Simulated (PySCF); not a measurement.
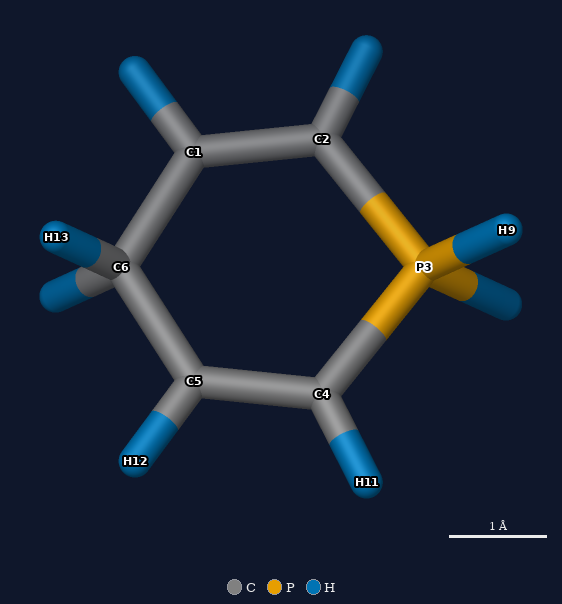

*The structure (stick view, seen at a tilt; atoms are numbered from 1 in the order of the input).*

Bond lengths as drawn: C–C 1.34 to 1.49 Å, C–H 1.08 to 1.10 Å, C–P 1.77 Å and H–P 1.38 Å.

# Run report: C5H8P (charge +1), NMR shielding calculation

C5H8P, charge +1, computed with GIAO WP04/pcSseg-1 NMR shielding, non-relativistic, gas phase (PySCF 2.14.0).

The geometry comes from this level: GFN2-xTB. It belongs to a series of runs on one base structure; here: WP04/pcSseg-1; grid level 4; guess huckel. Figures and captions count atoms from 1; the log counts them from 0 in places.

### The program's output
```
final grid: 297784 points
cycle   1  E = -542.9827773623  dE = -1.188e+00  |g| = 2.648e+00  |ddm| = 4.710e+00
cycle   2  E = -539.0618984587  dE =  3.921e+00  |g| = 4.010e+00  |ddm| = 2.093e+01
cycle   3  E = -544.6575483338  dE = -5.596e+00  |g| = 8.093e-01  |ddm| = 2.072e+01
cycle   4  E = -544.7535942189  dE = -9.605e-02  |g| = 6.648e-01  |ddm| = 1.621e+00
cycle   5  E = -544.8670297404  dE = -1.134e-01  |g| = 2.559e-01  |ddm| = 7.183e-01
cycle   6  E = -544.8831635899  dE = -1.613e-02  |g| = 4.975e-02  |ddm| = 2.152e-01
cycle   7  E = -544.8837393768  dE = -5.758e-04  |g| = 1.131e-02  |ddm| = 5.314e-02
cycle   8  E = -544.8837735187  dE = -3.414e-05  |g| = 3.183e-03  |ddm| = 1.522e-02
cycle   9  E = -544.8837760322  dE = -2.514e-06  |g| = 4.664e-04  |ddm| = 3.436e-03
cycle  10  E = -544.8837760874  dE = -5.521e-08  |g| = 5.554e-05  |ddm| = 6.134e-04
cycle  11  E = -544.8837760882  dE = -7.205e-10  |g| = 2.754e-05  |ddm| = 1.043e-04
converged SCF energy = -544.8837760882

GIAO shielding tensors (ppm)
atom      isotropic    diamagn.    paramagn.     s11        s22        s33       span
  0 C        4.409     256.220    -251.811   -127.191    -19.187    159.604    286.795
  1 C       76.845     265.491    -188.645    -25.715     95.559    160.692    186.406
  2 P      379.144     971.144    -592.000    317.754    394.170    425.507    107.752
  3 C       76.849     265.497    -188.648    -25.688     95.532    160.702    186.390
  4 C        4.429     256.216    -251.787   -127.163    -19.173    159.622    286.785
  5 C      139.574     253.806    -114.233    107.885    149.713    161.123     53.238
  6 H       24.114      29.407      -5.293     22.429     22.838     27.075      4.647
  7 H       25.925      29.435      -3.510     22.711     26.597     28.466      5.756
  8 H       25.620      27.707      -2.086     22.241     22.535     32.086      9.844
  9 H       25.622      27.708      -2.086     22.243     22.537     32.087      9.844
 10 H       25.926      29.440      -3.515     22.712     26.601     28.464      5.752
 11 H       24.115      29.410      -5.295     22.429     22.840     27.076      4.647
 12 H       28.224      28.438      -0.214     24.669     26.324     33.679      9.010
 13 H       28.226      28.435      -0.209     24.670     26.326     33.682      9.012
```

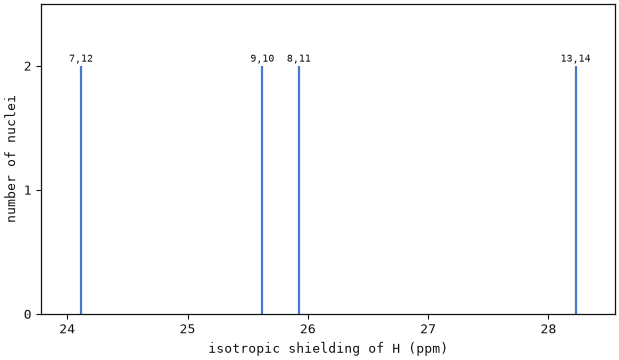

*Isotropic shieldings of the hydrogen nuclei in this fixed geometry, labelled by atom number; shielding grows to the right, so chemical shift grows to the left.*

The least shielded is H7 (24.1 ppm), the most shielded H14 (28.2 ppm).

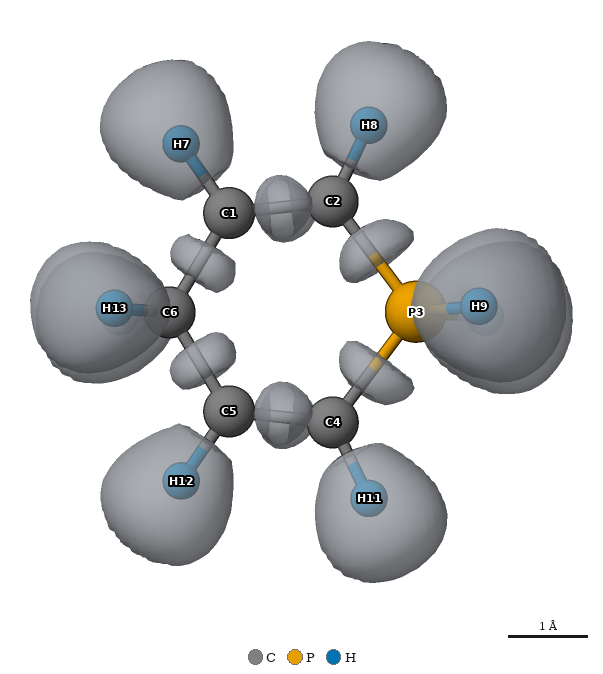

*Isosurface of the electron localisation function at 0.8 (grey), seen face on. Core shells and regions of very low density are left out.*

Profiles from the grid: C–C (1.34 Å): the ELF peaks at about 0.95 between the atoms (a multiple bond by its length, whose ELF region spreads away from the axis).

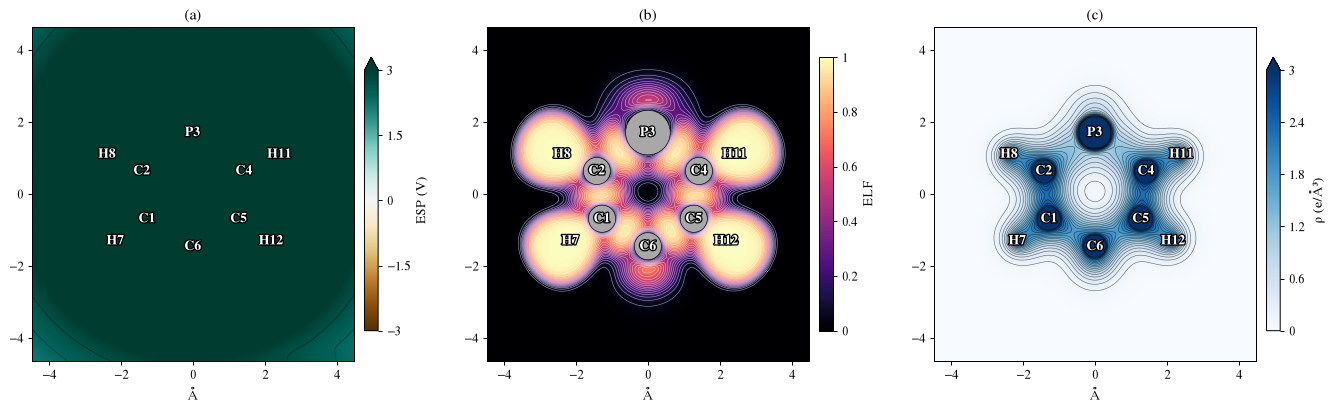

*(a) electrostatic potential; (b) ELF; (c) total electron density on the plane of atoms P3, C4 and C5. Grey discs, where drawn, cover atomic cores.*

Atoms in the plane: C, P and H. C–P (1.77 Å): ρ is about 1.3 e/Å³ halfway; the ELF peaks at about 0.95 between the atoms, which marks localised, shared-pair bonding. C–H (1.08 Å): ρ at the midpoint is about 2.1 e/Å³; the ELF climbs to about 1 towards the hydrogen, as it does in any bond to H; a covalent bond by its length. C–C (1.49 Å): ρ is about 1.8 e/Å³ halfway; the ELF peaks at about 0.95 between the atoms (a shared electron pair). The potential has no marked negative region in this plane.

This output came from the following input.

### The input
```
{"job": {"kind": "nmr", "xc": "WP04", "basis": "pcSseg-1", "pop": false, "grid": 4, "scf": {"guess": "huckel"}}, "charge": 1, "multiplicity": 1}
C     -0.534471     1.291712    -0.453343
C      0.796715     1.271730    -0.342554
P      1.639369    -0.197058     0.188915
C      0.378943    -1.413004     0.475921
C     -0.909603    -1.118062     0.282754
C     -1.475605     0.177461    -0.172614
H     -1.011154     2.206984    -0.781916
H      1.398104     2.141503    -0.571296
H      2.397540     0.029735     1.321024
H      2.558096    -0.626136    -0.748899
H      0.693104    -2.392817     0.810222
H     -1.648464    -1.887435     0.469830
H     -2.205925     0.518967     0.572224
H     -2.077327    -0.004053    -1.072434
```

The first line tells a small driver script what to run in PySCF; the rest is the geometry in Å.

Command:
```bash
OMP_NUM_THREADS=1 python <driver script> task.json out
```

### Summary

| quantity | value |
| --- | --- |
| outcome | converged |
| total energy | −544.883776 hartree |
| HOMO | −13.96 eV |
| LUMO | −7.71 eV |
| isotropic shielding, C | 4.4 to 139.6 ppm |
| isotropic shielding, P | 379.1 ppm |
| isotropic shielding, H | 24.1 to 28.2 ppm |
| hardware | 1 CPU thread, shared host |
| wall time | 39 s |
| peak memory | 0.68 GiB |

### Remarks

Settings chosen away from the usual ones: WP04/pcSseg-1; grid level 4; guess huckel.

Hardware: one thread of Arm Neoverse V2. The machine was shared with other jobs.
